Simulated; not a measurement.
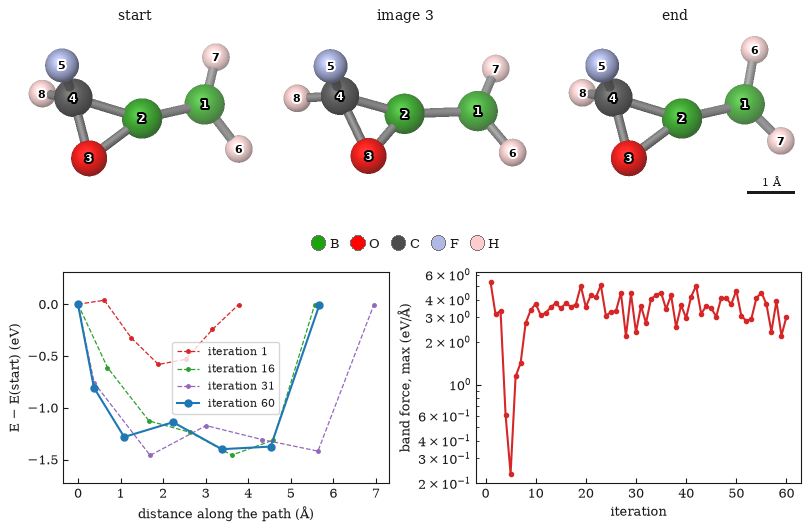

A nudged-elastic-band calculation for CH$_{3}$B$_{2}$FO. Images are numbered from 0 (start) to 6 (end). The plot follows the band through its iterations. A ball-and-stick model, seen at a tilt.

All numbers below come from RKS PBE0-D4/6-31G* in the program. Set-up: 5 movable images; climbing image; force threshold 0.05 eV/Å; iteration limit 60; starting path by image-dependent pair potential; end points as typed, not relaxed.

Q: Did the band converge, and can the barrier be trusted?

A: The result isn't final. The band hadn't converged when the run stopped after 60 iterations. The largest component of the band force went from 5.3 to 3 eV/Å. The end points weren't relaxed, so energies relative to them aren't barriers between minima. The first iteration put the highest image at 0.04 eV. Relative to the start the highest point is image 0 at 0.00 eV and the end lies at 0.00 eV, but the profile dips to −1.28 eV at image 2 on the way, so there may be an intermediate minimum, or an end is no minimum.

Cost: 7.6 min on 1 thread of Intel(R) Xeon(R) 6975P-C (Granite Rapids) (shared host), peak memory 0.18 GiB.
